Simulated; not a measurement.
# Rb2NiF6 (started from the K2PtCl6 type) (Fm-3m): how robust is the cRPA U?

What does U in Rb2NiF6 (started from the K2PtCl6 type) (Fm-3m) depend on besides the window?

Method: constrained RPA on LDA, plane waves, PAW.

The structure was built from a prototype and need not be the compound's stable phase.

### Step 1. Starting point

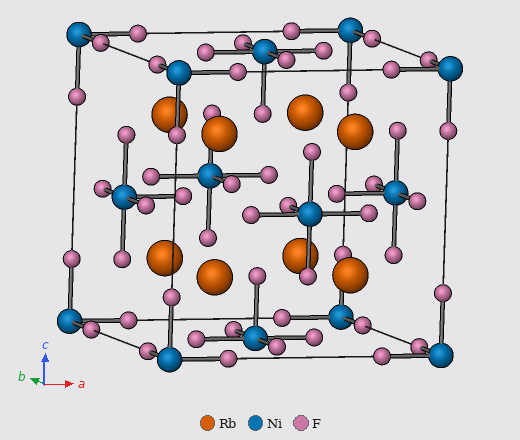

The cell as given, slightly off an axis (rubidium orange, nickel blue, fluorine pink). This picture shows the conventional cell, with its axes. Some periodic images of atoms are drawn too.

The structure was relaxed with LDA. The structure type comes from a generator and need not be one that this composition takes. The structure was generated from a model, not taken from a measurement. The runs that relaxed it are not among those shown. The program's search for lower electronic states was switched off, so nothing shows that the state found is the lowest. The default PAW set here is soft_2. Its files were made with PBE.

### Step 2. Base: Ni eg, bands c1 to c2, 4×4×4 mesh, medium accuracy

Constrained RPA screens the interaction with every transition except those inside the target bands, which a later many-body model would treat itself.

File input.yaml:

```yaml
crystal:
  lattice:
    - [4.06270793, 4.06270793, 0.0]
    - [0.0, 4.06270793, 4.06270793]
    - [4.06270793, 0.0, 4.06270793]
  atoms:
    - { symbol: Rb, position: [0.25, 0.25, 0.25] }
    - { symbol: Rb, position: [0.75, 0.75, 0.75] }
    - { symbol: Ni, position: [0.0, 0.0, 0.0] }
    - { symbol: F, position: [0.217043658, 0.217043658, 0.782956342] }
    - { symbol: F, position: [0.782956342, 0.782956342, 0.217043658] }
    - { symbol: F, position: [0.217043658, 0.782956342, 0.217043658] }
    - { symbol: F, position: [0.782956342, 0.217043658, 0.782956342] }
    - { symbol: F, position: [0.782956342, 0.217043658, 0.217043658] }
    - { symbol: F, position: [0.217043658, 0.782956342, 0.782956342] }
kpoints:
  mp_grid: { grid: [8, 8, 8] }
hamiltonian:
  xc: lda
scf:
  occupations: { method: gaussian, width: 0.08 }
  n_extra_bands: 19
  max_iter: 150
  lower_state_search: "off"
output:
  crpa:
    kmesh: [4, 4, 4]
    target_bands: [c1, c2]
    projections: [{ species: Ni, l: d, shell: 3, orbitals: [dz2, dx2-y2] }]
  local_orbitals:
    kmesh: [8, 8, 8]
    orbitals: [{ species: Ni, l: d, shell: 3, orbitals: [dz2, dx2-y2] }]
    window: { bands: [c1, c2] }
    seedname: lo
```

Command:

```console
> dft run input.yaml --threads 4 --pin off --max-ram 14745MiB --backend cpu --events-out ev --progress --plain --runs-dir out
```

Numbers of over 12 decimals in the logs are rounded to 6 here.

The program printed:

```text
scf.n_extra_bands = 19 over 39 filled bands (N_el = 78.0): the run solves 58 bands
Engine: dft, aarch64-unknown-linux-gnu
Pseudopotentials: kind: paw
Pseudopotential: Rb, paw, valence charge 9, recommended cutoff 420 eV (normal), Rb.paw
Pseudopotential: Ni, paw, valence charge 18, recommended cutoff 420 eV (normal), Ni.paw
Pseudopotential: F, paw, valence charge 7, recommended cutoff 420 eV (normal), F.paw
Functional definition: SPW92
  exchange = slater_x
  correlation = pw_c
Crystal: 9 atoms, lattice volume = 134.115 Å³
Basis set: ecut = 420 eV, 2685 PW (Γ)
Bands: 58, of which v1, the nominal top of the filled ones, is band 39 counted from 1 (38 counted from 0)
Symmetry: 48 space group operations
Space group: Fm-3m (ITA 225), of the structure as read, at distance tolerance 5.1e-5 Å
k-points: 29 of 512
Non-local potential: Rb, projectors of the file, l = 0: 3, l = 1: 2, l = 2: 2
Non-local potential: Ni, projectors of the file, l = 0: 3, l = 1: 2, l = 2: 3, l = 3: 1
Non-local potential: F, projectors of the file, l = 0: 2, l = 1: 2, l = 2: 1
PAW form: soft (Blöchl's): semilocal exchange-correlation on the pseudo side does not see the compensation charge
PAW frozen core: Rb, regenerated for the run's functional, and the local potential with it (the file was generated under x = pbe(κ = 0.804, μ = 0.219515), c = pbe(β = 0.066725))
PAW frozen core: Ni, regenerated for the run's functional, and the local potential with it (the file was generated under x = pbe(κ = 0.804, μ = 0.219515), c = pbe(β = 0.066725))
PAW frozen core: F, regenerated for the run's functional, and the local potential with it (the file was generated under x = pbe(κ = 0.804, μ = 0.219515), c = pbe(β = 0.066725))
PAW one-centre angular grid: Rb, 110 points (default); XC on 64 Gauss nodes
PAW one-centre angular grid: Ni, 590 points (default); XC on 64 Gauss nodes
PAW one-centre angular grid: F, 110 points (default); XC on 64 Gauss nodes
Initial density: superposition of atomic densities (neutral atoms: chi_scale 0, normalization atom), corrected by the library's trained network
Initial wavefunctions: pseudopotential atomic-orbital guess
Functional: x = slater, c = lda
SCF iter   1: F=—  HF=-16880.924984 eV  |F-HF|=—  |Δ(HF+E_count)|=         —  Δρ=1.81e-2  dr2=3.02e-1  ethr=1.77e-3  ⟨swp⟩=6.1  Hψ=7068  notcnv=0  defer=168
preconditioner: auto → Resta (q_TF=auto, 2.493 Å⁻¹)  ε∞=3.0  [insulator: Δε(μ)=1.747 eV  Ē_g=18.804 eV  σ=0.080 eV  W_gap=1.00  n_scr=26 (ndim 8)  ℏωp=26.8 eV  f_vac=0.145  D(μ)=0.00/eV (n_scr^D=0)  ε∞_Penn≈3.0]
SCF iter   2: F=—  HF=-16880.853091 eV  |F-HF|=—  |Δ(HF+E_count)|=   7.19e-2  Δρ=1.26e-2  dr2=1.25e-1  ethr=3.87e-4  ⟨swp⟩=2.0  Hψ=2710  notcnv=0  defer=328
[...]
SCF iter   8: F=—  HF=-16880.836774 eV  |F-HF|=—  |Δ(HF+E_count)|=   2.48e-7  Δρ=1.21e-5  dr2=1.44e-7  ethr=1.28e-10  ⟨swp⟩=10.6  Hψ=7877  notcnv=0
SCF iter   9: F=-16880.836774 eV  HF=-16880.836774 eV  |F-HF|=1.15e-9  |Δ(HF+E_count)|=   7.36e-9  Δρ=6.15e-7  dr2=1.34e-9  ethr=1.28e-10  ⟨swp⟩=2.7  Hψ=3737  notcnv=0
SCF 1 converged in 9 iterations: F = -16880.836774 eV  dr2 = 1.34e-9
[...]
NSCF: frozen V_eff on 32 k-points
NSCF: frozen V_eff on 8 k-points
[...]
cRPA screening: q 1/64
cRPA screening: q 2/64
cRPA screening: q 10/64 (q-point 3)
cRPA screening: q 14/64 (q-point 6)
cRPA screening: q 20/64 (q-point 7)
cRPA screening: q 44/64 (q-point 8)
cRPA screening: q 56/64 (q-point 11)
cRPA screening: q 59/64 (q-point 28)
SCF converged after 9 iterations
Free energy (F): -16880.836774 eV
Harris-Foulkes:  -16880.836774 eV  (|F-HF|=1.15e-9)
Internal energy: -16880.836774 eV  (E = F + TS)
E sigma→0 (E₀):  -16880.836774 eV
Fermi energy:    3.246674 eV
--- Per-component energies (eV) ---
  E_band       = -913.648646
  E_kinetic    = 1892.893155
  E_local      = -11443.210078  (includes V_loc(G=0)·N_el)
  E_nonlocal   = 1434.052362
  E_hartree    = 4584.199752
  E_xc         = -811.169207
  E_vxc        = -988.683294  (∫ρ·V_xc dr)
  E_paw        = -7718.654340  (= ΣΔE_a)
  E_vpaw       = -977.114641  (= ΣTr[D̂ρ^β])
  E_aug_tail   = 0.013267  (compensation charges beyond the density's cutoff)
  E_ewald      = -4820.617835
  E_core_change = 1.656149  (= ΣΔE_core)
  E_smearing   = -0.000000  (= −TS)
  E_closure    = 0.000000  (closes the sum)
  Σ components = -16880.836774   (vs F -16880.836774, Δ=0.00e0)
--- Band table (eV; the first three rows and the last of 29) ---
  k-point 0: bands = [... 35 lower, 1.6091, 2.3659, 2.3659, 2.3659, 4.4790, 4.4790, 9.7321, 11.7106, ... 15 higher]
  k-point 1: bands = [... 35 lower, 1.5950, 2.3409, 2.3632, 2.3632, 4.4625, 4.4625, 9.9345, 11.8478, ... 15 higher]
  k-point 2: bands = [... 35 lower, 1.5582, 2.2820, 2.3573, 2.3573, 4.4235, 4.4235, 10.4783, 12.2328, ... 15 higher]
  k-point 28: bands = [... 35 lower, 1.4815, 2.2440, 2.2440, 2.3671, 4.2086, 4.4080, 12.4787, 12.6320, ... 15 higher]
--- cRPA (band scheme, projected local orbitals): target bands 40..41 (1-based), 2 Wannier function(s), 4×4×4 mesh, 82 bands' worth read of 87 solved, ecut_chi 136.0 eV, v(q+G=0) probe_charge, pair densities all_electron ---
  bands read: the sum over 82 bands ends inside a degenerate multiplet in 5 slots, whose members it reads at an even weight; the widest, k=0: bands 81 to 83 (counted from 1) at 2/3 each
  χ-basis size per q: N_G = 468..531
  window electrons = 0.0000, filled by tetrahedron_uncorrected; constrained ε̄⁻¹(q = 0, 0) head = 0.419445; min gauge Gram eig = 0.4566
  Kanamori averages over each shell's own Wannier functions (sites counted from 0, functions from 1):
    Site 2, 3D, 2 of 5 d orbitals (Wannier functions 1, 2; wannier90's mr 1, 4):
      screened: U = 5.3668 eV, U' = 4.4066 eV, J = 0.4801 eV
      screened, to within: U = 8.1e-3 eV, U' = 8.1e-3 eV, J = 5.8e-4 eV
      bare: V = 15.8528 eV, V' = 14.1776 eV, J = 0.8376 eV
  Hermiticity witness max|P − P†| over intra, direct and exchange elements: 1.07e-14 eV (screened), 3.18e-25 eV (bare)
  Reality witness max|Im| over intra, direct and exchange elements: 1.35e-20 eV (screened), 2.54e-20 eV (bare)
```

Wall time 87 s (4 threads of Arm Neoverse V1, shared host); peak memory 1.1 GiB.

Reading the cycles: dr2 is the Hartree energy of the density residual (eV), the measure of convergence; HF is the Harris–Foulkes estimate of the energy, which meets the free energy F at convergence.

Numbers from this step:

- U: 5.367 eV
- U prime (inter-orbital): 4.407 eV
- J: 0.4801 eV
- bare V: 15.85 eV
- bare J: 0.8376 eV
- stated bound on U: 0.008012 eV
- U over bare V: 0.3385
- electrons in the window: 0
- head of the constrained inverse dielectric matrix: 0.4194
- least eigenvalue of the projection's overlap: 0.4566
- target functions: 2
- bands in the sums: 82
- r.m.s. miss of the model bands: 6.65e-5 eV
- width of the target bands: 0.3727 eV
- weight of the projected orbitals in the window: 0.4680

On the Ni eg shell, screening brings the on-site interaction from 15.9 eV down to U = 5.37 eV.

### Step 3. Changed: 2×2×2 mesh

input.yaml: that of step 2 with these lines changed.

```diff
@@ -26,9 +26,4 @@
   crpa:
-    kmesh: [4, 4, 4]
+    kmesh: [2, 2, 2]
     target_bands: [c1, c2]
     projections: [{ species: Ni, l: d, shell: 3, orbitals: [dz2, dx2-y2] }]
-  local_orbitals:
-    kmesh: [8, 8, 8]
-    orbitals: [{ species: Ni, l: d, shell: 3, orbitals: [dz2, dx2-y2] }]
-    window: { bands: [c1, c2] }
-    seedname: lo
```

The program printed:

```text
[...]
Crystal: 9 atoms, lattice volume = 134.115 Å³
Basis set: ecut = 420 eV, 2685 PW (Γ)
Bands: 58, of which v1, the nominal top of the filled ones, is band 39 counted from 1 (38 counted from 0)
Symmetry: 48 space group operations
[...]
k-points: 29 of 512
[...]
SCF iter   1: F=—  HF=-16880.924984 eV  |F-HF|=—  |Δ(HF+E_count)|=         —  Δρ=1.81e-2  dr2=3.02e-1  ethr=1.77e-3  ⟨swp⟩=6.1  Hψ=7068  notcnv=0  defer=168
[...]
SCF iter   9: F=-16880.836774 eV  HF=-16880.836774 eV  |F-HF|=1.15e-9  |Δ(HF+E_count)|=   7.36e-9  Δρ=6.15e-7  dr2=1.34e-9  ethr=1.28e-10  ⟨swp⟩=2.7  Hψ=3737  notcnv=0
SCF 1 converged in 9 iterations: F = -16880.836774 eV  dr2 = 1.34e-9
[...]
NSCF: frozen V_eff on 3 k-points
[...]
cRPA screening: q 1/8
cRPA screening: q 2/8
cRPA screening: q 6/8 (q-point 4)
SCF converged after 9 iterations
Free energy (F): -16880.836774 eV
[...]
Internal energy: -16880.836774 eV  (E = F + TS)
E sigma→0 (E₀):  -16880.836774 eV
Fermi energy:    3.246674 eV
[...]
--- Band table (eV; the first three rows and the last of 29) ---
  k-point 0: bands = [... 35 lower, 1.6091, 2.3659, 2.3659, 2.3659, 4.4790, 4.4790, 9.7321, 11.7106, ... 15 higher]
  k-point 1: bands = [... 35 lower, 1.5950, 2.3409, 2.3632, 2.3632, 4.4625, 4.4625, 9.9345, 11.8478, ... 15 higher]
  k-point 2: bands = [... 35 lower, 1.5582, 2.2820, 2.3573, 2.3573, 4.4235, 4.4235, 10.4783, 12.2328, ... 15 higher]
  k-point 28: bands = [... 35 lower, 1.4815, 2.2440, 2.2440, 2.3671, 4.2086, 4.4080, 12.4787, 12.6320, ... 15 higher]
[...]
χ-basis size per q: N_G = 468..531
[...]
Site 2, 3D, 2 of 5 d orbitals (Wannier functions 1, 2; wannier90's mr 1, 4):
      screened: U = 5.3983 eV, U' = 4.4373 eV, J = 0.4805 eV
      screened, to within: U = 8.1e-3 eV, U' = 8.1e-3 eV, J = 6.1e-4 eV
      bare: V = 15.9546 eV, V' = 14.2798 eV, J = 0.8374 eV
[...]
```

Wall time 16 s (4 threads); peak memory 0.83 GiB; 58 s of CPU time.

This step gave:

```yaml
u: 5.398 eV
u_prime_inter_orbital: 4.437 eV
j: 0.4805 eV
bare_v: 15.95 eV
bare_j: 0.8374 eV
stated_bound_on_u: 0.008045 eV
u_over_bare_v: 0.3384
electrons_in_the_window: 0
head_of_the_constrained_inverse_dielectric_matrix: 0.4174
least_eigenvalue_of_the_projection_s_overlap: 0.4566
target_functions: 2
bands_in_the_sums: 82
width_of_the_target_bands: 0.3727 eV
weight_of_the_projected_orbitals_in_the_window: 0.4680
```

On the Ni eg shell, screening brings the on-site interaction from 16.0 eV down to U = 5.40 eV.

### Step 4. Changed: smooth pair densities

input.yaml: that of step 3 with these lines changed.

```diff
@@ -26,4 +26,5 @@
   crpa:
-    kmesh: [2, 2, 2]
+    kmesh: [4, 4, 4]
     target_bands: [c1, c2]
     projections: [{ species: Ni, l: d, shell: 3, orbitals: [dz2, dx2-y2] }]
+    pair_densities: pseudo
```

The program printed:

```text
[...]
Crystal: 9 atoms, lattice volume = 134.115 Å³
Basis set: ecut = 420 eV, 2685 PW (Γ)
Bands: 58, of which v1, the nominal top of the filled ones, is band 39 counted from 1 (38 counted from 0)
Symmetry: 48 space group operations
[...]
k-points: 29 of 512
[...]
χ-basis size per q: N_G = 468..531
[...]
Site 2, 3D, 2 of 5 d orbitals (Wannier functions 1, 2; wannier90's mr 1, 4):
      screened: U = 5.4073 eV, U' = 4.3884 eV, J = 0.5094 eV
      screened, to within: U = 1.2e-2 eV, U' = 1.2e-2 eV, J = 1.8e-4 eV
      screened, sum over states alone: U = 6.0749 eV, U' = 4.8191 eV, J = 0.6279 eV
      bare: V = 15.8528 eV, V' = 14.1776 eV, J = 0.8376 eV
[...]
[key lines of the parts left out:]
SCF converged after 9 iterations
Free energy (F): -16880.836774 eV
Fermi energy:    3.246674 eV
```

Elapsed: 87 s, on 4 threads; peak memory 0.87 GiB.

This step gave:

```
U                                                 : 5.407 eV
U prime (inter-orbital)                           : 4.388 eV
J                                                 : 0.5094 eV
bare V                                            : 15.85 eV
bare J                                            : 0.8376 eV
stated bound on U                                 : 0.01196 eV
U over bare V                                     : 0.3411
electrons in the window                           : 0
head of the constrained inverse dielectric matrix : 0.4199
least eigenvalue of the projection's overlap      : 0.4566
target functions                                  : 2
bands in the sums                                 : 82
width of the target bands                         : 0.3727 eV
weight of the projected orbitals in the window    : 0.4680
```

On the Ni eg shell, screening brings the on-site interaction from 15.9 eV down to U = 5.41 eV.

### Step 5. Changed: sums over states on smooth products

input.yaml: that of step 4 with these lines changed.

```diff
@@ -29,2 +29,5 @@
     projections: [{ species: Ni, l: d, shell: 3, orbitals: [dz2, dx2-y2] }]
+    accuracy: sum_over_states
     pair_densities: pseudo
+    n_empty_bands: 78
+    ecut_chi: 136
```

The program printed:

```text
[...]
Crystal: 9 atoms, lattice volume = 134.115 Å³
Basis set: ecut = 420 eV, 2685 PW (Γ)
Bands: 58, of which v1, the nominal top of the filled ones, is band 39 counted from 1 (38 counted from 0)
Symmetry: 48 space group operations
[...]
k-points: 29 of 512
[...]
χ-basis size per q: N_G = 468..531
[...]
U and J over all bands: no bound (output.crpa.accuracy: sum_over_states); those below are of the sums over the bands read on the sphere of ecut_chi alone
[...]
Site 2, 3D, 2 of 5 d orbitals (Wannier functions 1, 2; wannier90's mr 1, 4):
      screened: U = 5.9014 eV, U' = 4.6562 eV, J = 0.6226 eV
      bare: V = 15.8528 eV, V' = 14.1776 eV, J = 0.8376 eV
[...]
[key lines of the parts left out:]
SCF converged after 9 iterations
Free energy (F): -16880.836774 eV
Fermi energy:    3.246674 eV
```

The job ended after 27 s (4 threads; peak memory 0.79 GiB; 1.8 min of CPU time).

This variant gives U = 5.90 eV against 5.37 eV. It is a finite sum over empty states with no bound on its error and stays out of the table below.

### Step 6. Changed: a hybrid parent, which the program doesn't serve

This step: constrained RPA on HSE06, plane waves, PAW.

input.yaml: that of step 5 with these lines changed.

```diff
@@ -18,3 +18,3 @@
 hamiltonian:
-  xc: lda
+  xc: hse06
 scf:
@@ -29,5 +29 @@
     projections: [{ species: Ni, l: d, shell: 3, orbitals: [dz2, dx2-y2] }]
-    accuracy: sum_over_states
-    pair_densities: pseudo
-    n_empty_bands: 78
-    ecut_chi: 136
```

The program printed:

```text
Error: output.crpa with hamiltonian.xc: <hybrid> — the cRPA pass is not lent the exchange term, and with exact exchange the velocity is complete only between two filled bands or a filled and an empty one, where its q→0 head needs it between a partly filled band and a filled or an empty one too; use an LDA or GGA functional, or a τ-reading meta-GGA without exact exchange such as r2scan
```

The job ended after 0.03 s (4 threads; peak memory 0.032 GiB).

The program refused the input before any cycle.

The program's message: “Error: output.crpa with hamiltonian.xc: <hybrid> — the cRPA pass is not lent the exchange term, and with exact exchange the velocity is complete only between two filled bands or a filled and an empty …”

The fault put into this input: a hybrid parent, which the program doesn't serve.

(Part 1 of 2 ends here.)

[Paths, hosts, dates, memory and timing lines, banners, echoed tables and standing remarks are left out of the program output.]

[Logs are printed without paths, hosts, clocks, repeated set-up lines and the standing remarks that a program may print on its own settings, such as how far it seeks lower states.]

[Runs of the session that timed out or met a known fault of the program may be left out.]

[Hosts, paths, dates, database ids (printed as entryN), source tags and the programs' standing remarks are cut or masked in the printed files.]
